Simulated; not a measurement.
# RbLi: a trial structure relaxed, part 2 of 2

The task: take a trial cell of RbLi to zero force and stress.

DFT PBE, scalar-relativistic, plane waves, PAW. Earlier steps stand in the parts before.

## Step 4: Full relaxation

The end of the coarse run is made exact in the group found at a tolerance of 0.06 Å and reduced to its primitive cell.

Contents of input.yaml:

```yaml
crystal:
  lattice:
    - [0.0, 3.865739749, 3.865739749]
    - [3.865739749, 0.0, 3.865739749]
    - [3.865739749, 3.865739749, 0.0]
  atoms:
    - { symbol: Rb, position: [0.5, 0.5, 0.5] }
    - { symbol: Li, position: [0.0, 0.0, 0.0] }
basis:
  ecutwfc: 420
kpoints:
  mp_grid: { grid: [12, 12, 12] }
hamiltonian:
  xc: pbe
scf:
  occupations: { method: gaussian, width: 0.1 }
output:
  forces: true
  stress: true
  eigenvalues: true
relax:
  adjacent_minimum: "off"
  f_tol: 0.01
  max_steps: 80
  cell: { stress_tol: 0.05 }
```

The run is started by

```bash
dft run input.yaml --threads 1 --pin off --max-ram 2048MiB --backend cpu --events-out ev --progress --plain --runs-dir out
```

Standard output:

```text
Warning: RAYON_NUM_THREADS=1 ignored (pool sized by the plan → 1); use --threads N
Engine: dft, aarch64-unknown-linux-gnu
Pseudopotentials: kind: paw
Pseudopotential: Rb, paw, valence charge 9, recommended cutoff 420 eV (normal), Rb.paw
Pseudopotential: Li, paw, valence charge 3, recommended cutoff 420 eV (normal), Li.paw
Functional definition: PBE
  parameter kappa = 0.804
  parameter beta = 0.06672455060314922
  exchange = pbe_x(kappa = kappa, mu = beta*pi^2/3)
  correlation = pbe_c(beta = beta)
Crystal: 2 atoms, lattice volume = 115.539 Å³
Basis set: ecut = 420 eV, 2229 PW (Γ), exchange–correlation on 80×80×80 points (8 copies of the dense FFT grid, shifted against one another)
Bands: 10, of which v1, the nominal top of the filled ones, is band 6 counted from 1 (5 counted from 0)
Symmetry: 48 space group operations
Space group: Fm-3m (ITA 225), of the structure as read, at distance tolerance 4.9e-5 Å
k-points: 72 of 1728
Non-local potential: Rb, projectors of the file, l = 0: 3, l = 1: 2, l = 2: 2
Non-local potential: Li, projectors of the file, l = 0: 3, l = 1: 2, l = 2: 1
PAW form: soft (Blöchl's): semilocal exchange-correlation on the pseudo side does not see the compensation charge
PAW one-centre angular grid: Rb, 110 points (default); XC on 64 Gauss nodes
PAW one-centre angular grid: Li, 110 points (default); XC on 64 Gauss nodes
Initial density: superposition of atomic densities (neutral atoms: chi_scale 0, normalization atom), corrected by the library's trained network
Initial wavefunctions: pseudopotential atomic-orbital guess
Functional: x = pbe(κ = 0.804, μ = 0.2195149727645171), c = pbe(β = 0.06672455060314922)
SCF iter   1: F=—  HF=-3471.381570 eV  |F-HF|=—  |Δ(HF+E_count)|=         —  Δρ=5.76e-4  dr2=3.90e-4  ethr=1.77e-3  ⟨swp⟩=6.1  Hψ=5407  notcnv=0
preconditioner: auto → Kerker (q_TF=auto, 1.871 Å⁻¹)  [metal: Δε(μ)=0.059 eV  Ē_g=2.822 eV  σ=0.100 eV  W_gap=0.32  n_scr=14 (ndim 8)  ℏωp=4.9 eV  f_vac=0.000  D(μ)=1.81/eV (n_scr^D=14)]
SCF iter   2: F=—  HF=-3471.381727 eV  |F-HF|=—  |Δ(HF+E_count)|=   1.57e-4  Δρ=3.24e-4  dr2=1.87e-4  ethr=3.25e-6  ⟨swp⟩=2.9  Hψ=1936  notcnv=0
SCF iter   3: F=—  HF=-3471.381849 eV  |F-HF|=—  |Δ(HF+E_count)|=   1.21e-4  Δρ=1.18e-4  dr2=2.66e-5  ethr=1.56e-6  ⟨swp⟩=2.2  Hψ=864  notcnv=0
SCF iter   4: F=—  HF=-3471.381843 eV  |F-HF|=—  |Δ(HF+E_count)|=   5.52e-6  Δρ=5.97e-5  dr2=5.62e-6  ethr=2.22e-7  ⟨swp⟩=1.6  Hψ=767  notcnv=0
SCF iter   5: F=—  HF=-3471.381842 eV  |F-HF|=—  |Δ(HF+E_count)|=   7.16e-7  Δρ=1.22e-5  dr2=1.43e-7  ethr=4.68e-8  ⟨swp⟩=2.0  Hψ=795  notcnv=0
SCF iter   6: F=-3471.381843 eV  HF=-3471.381843 eV  |F-HF|=6.46e-9  |Δ(HF+E_count)|=   2.77e-7  Δρ=2.70e-6  dr2=3.61e-9  ethr=8.33e-10  ⟨swp⟩=6.1  Hψ=3798  notcnv=0
SCF 1 converged in 6 iterations: F = -3471.381843 eV  dr2 = 3.61e-9
relax step   1: F+E_penalty+E_count = -3471.38184261 eV  Δ(F+E_penalty+E_count) = +0.000e0 eV  max|allowed force component| = 5.956e-29 eV/Å  Δτ_max = 0.0000 Å  P = +0.224 GPa  Ω = 115.539 Å³  (6 SCF iters, dr2 threshold 1.00e-7 eV, accepted)
Crystal: 2 atoms, lattice volume = 117.097 Å³
Basis set: ecut = 420 eV, 2277 PW (Γ), exchange–correlation on 80×80×80 points (8 copies of the dense FFT grid, shifted against one another)
Initial density: handed on by an earlier stage of this run
Initial wavefunctions: those handed on with the density
iter 1 solved again at ethr=1.01e-7 eV; its pass at ethr=3.10e-3 eV (dr2=1.21e-5 eV) is discarded
SCF iter   1: F=—  HF=-3471.383745 eV  |F-HF|=—  |Δ(HF+E_count)|=         —  Δρ=4.70e-5  dr2=6.05e-6  ethr=1.01e-7  ⟨swp⟩=3.0  Hψ=6461  notcnv=0
preconditioner: auto → Kerker (q_TF=auto, 1.866 Å⁻¹)  [metal: Δε(μ)=0.064 eV  Ē_g=2.809 eV  σ=0.100 eV  W_gap=0.34  n_scr=14 (ndim 8)  ℏωp=4.9 eV  f_vac=0.000  D(μ)=1.79/eV (n_scr^D=14)]
SCF iter   2: F=—  HF=-3471.383743 eV  |F-HF|=—  |Δ(HF+E_count)|=   1.56e-6  Δρ=2.91e-5  dr2=2.85e-6  ethr=5.04e-8  ⟨swp⟩=1.0  Hψ=720  notcnv=0
SCF iter   3: F=—  HF=-3471.383742 eV  |F-HF|=—  |Δ(HF+E_count)|=   7.40e-7  Δρ=1.09e-5  dr2=2.34e-7  ethr=2.37e-8  ⟨swp⟩=2.0  Hψ=942  notcnv=0
SCF iter   4: F=-3471.383742 eV  HF=-3471.383742 eV  |F-HF|=2.49e-9  |Δ(HF+E_count)|=   2.41e-8  Δρ=3.40e-6  dr2=1.34e-8  ethr=1.05e-9  ⟨swp⟩=5.8  Hψ=3616  notcnv=0
SCF 2 converged in 4 iterations: F = -3471.383742 eV  dr2 = 1.34e-8
relax step   2: F+E_penalty+E_count = -3471.38374231 eV  Δ(F+E_penalty+E_count) = -1.900e-3 eV  max|allowed force component| = 4.176e-30 eV/Å  Δτ_max = 0.0000 Å  P = +0.167 GPa  Ω = 117.097 Å³  energy of the carried Pulay correction = -2.902e-6 eV  (4 SCF iters, dr2 threshold 1.26e-7 eV, accepted)
Crystal: 2 atoms, lattice volume = 121.918 Å³
Basis set: ecut = 420 eV, 2421 PW (Γ), exchange–correlation on 80×80×80 points (8 copies of the dense FFT grid, shifted against one another)
iter 1 solved again at ethr=3.14e-7 eV; its pass at ethr=3.10e-3 eV (dr2=3.76e-5 eV) is discarded
SCF iter   1: F=—  HF=-3471.386351 eV  |F-HF|=—  |Δ(HF+E_count)|=         —  Δρ=1.30e-4  dr2=4.85e-5  ethr=3.14e-7  ⟨swp⟩=2.9  Hψ=7093  notcnv=0
preconditioner: auto → Kerker (q_TF=auto, 1.854 Å⁻¹)  [metal: Δε(μ)=0.062 eV  Ē_g=2.767 eV  σ=0.100 eV  W_gap=0.33  n_scr=14 (ndim 8)  ℏωp=4.8 eV  f_vac=0.000  D(μ)=1.74/eV (n_scr^D=14)]
SCF iter   2: F=—  HF=-3471.386344 eV  |F-HF|=—  |Δ(HF+E_count)|=   6.76e-6  Δρ=7.98e-5  dr2=2.27e-5  ethr=3.14e-7  ⟨swp⟩=1.0  Hψ=723  notcnv=0
SCF iter   3: F=—  HF=-3471.386339 eV  |F-HF|=—  |Δ(HF+E_count)|=   5.34e-6  Δρ=2.80e-5  dr2=2.02e-6  ethr=1.90e-7  ⟨swp⟩=2.3  Hψ=1013  notcnv=0
SCF iter   4: F=—  HF=-3471.386339 eV  |F-HF|=—  |Δ(HF+E_count)|=   1.77e-7  Δρ=6.34e-6  dr2=7.09e-8  ethr=1.68e-8  ⟨swp⟩=1.7  Hψ=951  notcnv=0
SCF iter   5: F=-3471.386339 eV  HF=-3471.386339 eV  |F-HF|=2.68e-9  |Δ(HF+E_count)|=   6.26e-8  Δρ=1.56e-6  dr2=8.01e-9  ethr=5.84e-10  ⟨swp⟩=5.4  Hψ=3121  notcnv=0
SCF 3 converged in 5 iterations: F = -3471.386339 eV  dr2 = 8.01e-9
relax step   3: F+E_penalty+E_count = -3471.38633907 eV  Δ(F+E_penalty+E_count) = -2.597e-3 eV  max|allowed force component| = 4.008e-29 eV/Å  Δτ_max = 0.0000 Å  P = +0.010 GPa  Ω = 121.918 Å³  energy of the carried Pulay correction = -1.164e-5 eV  (5 SCF iters, dr2 threshold 7.01e-8 eV, accepted)
Initial wavefunctions: pseudopotential atomic-orbital guess (no wavefunctions were taken with the density)
iter 1 solved again at ethr=8.93e-8 eV; its pass at ethr=3.10e-3 eV (dr2=1.07e-5 eV) is discarded
SCF iter   1: F=—  HF=-3471.386265 eV  |F-HF|=—  |Δ(HF+E_count)|=         —  Δρ=5.01e-5  dr2=7.67e-8  ethr=8.93e-8  ⟨swp⟩=4.3  Hψ=8166  notcnv=0
SCF iter   2: F=—  HF=-3471.386328 eV  |F-HF|=—  |Δ(HF+E_count)|=   6.26e-5  Δρ=2.52e-5  dr2=1.86e-8  ethr=6.39e-10  ⟨swp⟩=2.0  Hψ=1163  notcnv=0
SCF iter   3: F=—  HF=-3471.386350 eV  |F-HF|=—  |Δ(HF+E_count)|=   2.15e-5  Δρ=1.47e-6  dr2=4.57e-9  ethr=1.55e-10  ⟨swp⟩=2.0  Hψ=1163  notcnv=0
SCF iter   4: F=—  HF=-3471.386350 eV  |F-HF|=—  |Δ(HF+E_count)|=   3.54e-8  Δρ=6.08e-7  dr2=1.50e-9  ethr=3.81e-11  ⟨swp⟩=1.0  Hψ=720  notcnv=0
SCF iter   5: F=—  HF=-3471.386350 eV  |F-HF|=—  |Δ(HF+E_count)|=   1.92e-9  Δρ=7.91e-8  dr2=2.94e-11  ethr=1.25e-11  ⟨swp⟩=2.0  Hψ=794  notcnv=0
SCF iter   6: F=-3471.386350 eV  HF=-3471.386350 eV  |F-HF|=4.55e-13  |Δ(HF+E_count)|=  4.55e-13  Δρ=1.45e-8  dr2=3.47e-13  ethr=1.00e-12  ⟨swp⟩=6.1  Hψ=2774  notcnv=0
SCF 4 converged in 6 iterations: F = -3471.386350 eV  dr2 = 3.47e-13
relax step   4: F+E_penalty+E_count = -3471.38634965 eV  Δ(F+E_penalty+E_count) = -1.059e-5 eV  max|allowed force component| = 3.594e-29 eV/Å  Δτ_max = 0.0000 Å  P = +0.010 GPa  Ω = 121.918 Å³  stress off target by 1.04e-2 GPa  SCF on the basis re-selected at this cell (its energy is not comparable with the rows above)  (6 SCF iters)
basis re-selected at this cell: Δ(F+E_penalty+E_count) = -1.059e-5 eV, ΔP = -0.000 GPa vs the last step (what re-selecting the basis moved, of the pressure what is left beyond the Pulay correction that the steps carried, after the strain that the cell walked since its last selection, with what the two solves' SCF thresholds leave and, on support functions, any second-order correction that the steps lacked; it is no measure of the basis error at this ecutwfc). This SCF's stress stands 1.04e-2 GPa from its target on what of the cell is left free (relax.cell.stress_tol is 5.00e-2 GPa) and its largest allowed force component is 3.59e-29 eV/Å (relax.f_tol is 1.00e-2 eV/Å): within both
SCF converged after 6 iterations
Free energy (F): -3471.386350 eV
Harris-Foulkes:  -3471.386350 eV  (|F-HF|=4.55e-13)
Internal energy: -3471.377647 eV  (E = F + TS)
E sigma→0 (E₀):  -3471.381998 eV
Entropy (-TS):   -0.008703 eV (-4.352 meV/atom)
Fermi energy:    1.226350 eV
--- Per-component energies (eV) ---
  E_band       = -214.462498
  E_kinetic    = 211.150400
  E_local      = -858.695626  (includes V_loc(G=0)·N_el)
  E_nonlocal   = 140.224277
  E_hartree    = 244.744532
  E_xc         = -138.562046
  E_vxc        = -147.127644  (∫ρ·V_xc dr)
  E_paw        = -2638.973552  (= ΣΔE_a)
  E_vpaw       = -49.502992  (= ΣTr[D̂ρ^β])
  E_aug_tail   = 0.000017  (compensation charges beyond the density's cutoff)
  E_ewald      = -431.265647
  E_smearing   = -0.008703  (= −TS)
  E_closure    = -0.000000  (closes the sum)
  Σ components = -3471.386350   (vs F -3471.386350, Δ=0.00e0)
--- Forces (eV/Å), atoms counted from 1 ---
  atom   1  Rb     0.00000000    -0.00000000     0.00000000
  atom   2  Li    -0.00000000     0.00000000    -0.00000000
  max |Σ_I F_I| component: 7.12e-29 eV/Å
--- Stress (GPa, compression-positive) ---
        0.010443       0.000000       0.000000
        0.000000       0.010443       0.000000
        0.000000       0.000000       0.010443
  P = ⅓ Tr σ = 0.0104 GPa (0.104 kbar)
--- Band table (eV; the first three rows and the last of 72) ---
  k-point 0: bands = ["-46.8602", "-27.1294", "-11.2121", "-11.2121", "-11.2121", "-0.9580", "4.5874", "4.5874", "4.5874", "4.6649"]
  k-point 1: bands = ["-46.8602", "-27.1293", "-11.2147", "-11.2125", "-11.2125", "-0.9018", "4.0255", "4.3230", "4.3230", "4.8139"]
  k-point 2: bands = ["-46.8602", "-27.1292", "-11.2218", "-11.2134", "-11.2134", "-0.7353", "3.3517", "3.9827", "3.9827", "5.0027"]
  k-point 71: bands = ["-46.8602", "-27.1282", "-11.2374", "-11.2374", "-11.2265", "1.3610", "1.9564", "1.9564", "2.3519", "5.4811"]
--- Relaxed structure (3 steps of the walk, 3 accepted, 1 SCFs on fresh bases) ---
  F+E_penalty+E_count = -3471.38634965 eV   max|allowed force component| = 3.594e-29 eV/Å   (the final SCF, on the basis selected at the relaxed cell)
  cell:  # Å, volume = 121.9184 Å³
    - [1.1542736516021088e-33, 3.9356197463801257, 3.9356197463801257]
    - [3.9356197463801257, 1.382119663922929e-33, 3.9356197463801257]
    - [3.9356197463801257, 3.9356197463801257, 3.966101940619842e-35]
  atoms:
    - { symbol: Rb, position: [0.49999999999999994, 0.49999999999999994, 0.49999999999999994] }
    - { symbol: Li, position: [1.6606825343688116e-35, -8.303412673596103e-36, -1.037926584589191e-35] }
```

Run time: 22 s. Hardware: 1 thread of Arm Neoverse V1, shared host; peak memory 0.4 GiB.

Step by step:

```
step  E - E(step 1) (eV/cell)  largest force component (eV/Å)  pressure (GPa)  volume (Å³)
   1                   0.0000                          0.0000            0.22       115.54
   2                  -0.0019                          0.0000            0.17       117.10
   3                  -0.0045                          0.0000            0.01       121.92
   4                  -0.0045                          0.0000            0.01       121.92
```

Step 1 is the start. Step 4 repeats the geometry before it on a plane-wave basis chosen anew for that cell, so its energy need not be comparable with the rows above.

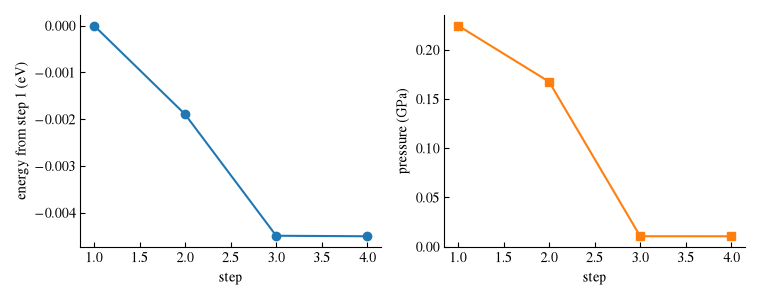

Energy and pressure along the relaxation.

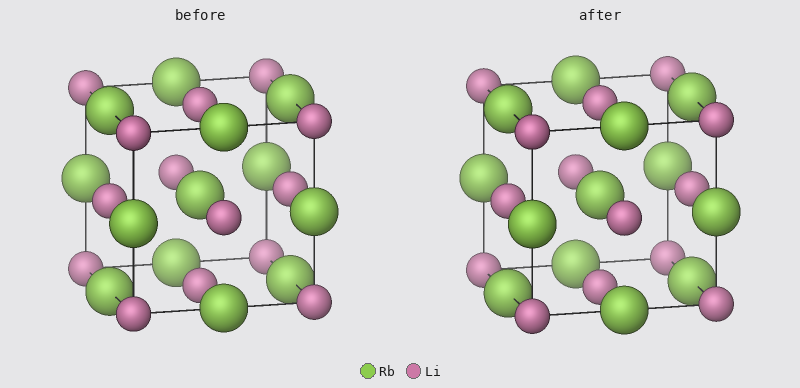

The structure before (left) and after (right) the relaxation, drawn at the same scale. The change is too small to see at this scale.

Lengths and angles in the start's conventional setting:

|  | before | after | change |
| --- | --- | --- | --- |
| a (Å) | 7.731 | 7.871 | +1.8 % |
| b (Å) | 7.731 | 7.871 | +1.8 % |
| c (Å) | 7.731 | 7.871 | +1.8 % |
| volume (Å³/atom) | 57.77 | 60.96 | +5.5 % |
| shortest distance (Å) | 3.866 | 3.936 | +1.8 % |
| space group (0.01 Å) | Fm-3m | Fm-3m | same |

Forces and stress were held to the start's 48 operations: a distortion of lower symmetry was not tested.

## Step 5: A run with other settings

Contents of input.yaml:

```yaml
crystal:
  lattice:
    - [0.0, 3.9356197464, 3.9356197464]
    - [3.9356197464, 0.0, 3.9356197464]
    - [3.9356197464, 3.9356197464, 0.0]
  atoms:
    - { symbol: Rb, position: [0.5, 0.5, 0.5] }
    - { symbol: Li, position: [0.0, 0.0, 0.0] }
basis:
  ecutwfc: 420
kpoints:
  mp_grid: { grid: [12, 12, 12] }
hamiltonian:
  xc: pbe
scf:
  occupations: { method: gaussian, width: 0.1 }
  max_iter: 100
output:
  forces: true
  eigenvalues: true
  stress: true
magnetization:
  spin_polarized: [1, 2]
```

The run is started by

```bash
dft run input.yaml --threads 1 --pin off --max-ram 2048MiB --backend cpu --events-out ev --progress --plain --runs-dir out
```

Standard output:

```text
Error: YAML parse error: error: line 23 column 19: expected string scalar
  --> <input>:23:19
   |
21 |   stress: true
22 | magnetization:
23 |   spin_polarized: [1, 2]
   |                   ^ expected string scalar
```

Run time: 0.02 s. Hardware: 1 thread of Arm Neoverse V1, shared host; peak memory 0.016 GiB.

## Step 6: What went wrong

The program refused the input before any cycle. The line that matters: «line 23 column 19: expected string scalar»

In the input, magnetization.spin_polarized is [1, 2]. A value is not one that its key takes.

Fix: delete magnetization.spin_polarized (the default then holds).

## Step 7: Results

What follows sums up all 2 parts. Changes of volume or cell count from the first structure of part 1.

```
                              quantity                                                                      value
symmetry at the end (tolerance 0.05 Å)                                                space group Fm-3m (No. 225)
                     conventional cell  a = 7.871 Å, b = 7.871 Å, c = 7.871 Å, α = 90.00°, β = 90.00°, γ = 90.00°
                                volume                                                              60.96 Å³/atom
              energy over the elements                                                              +0.33 eV/atom
                       gap on the mesh                                                               none (metal)
```

The space group Fm-3m (No. 225) is kept, and the volume per atom grows by 28.7 % from the first guess. The formation energy is positive, so the separate elements lie lower. No finished test with a distortion of lower symmetry is shown, so the end may be a saddle point.
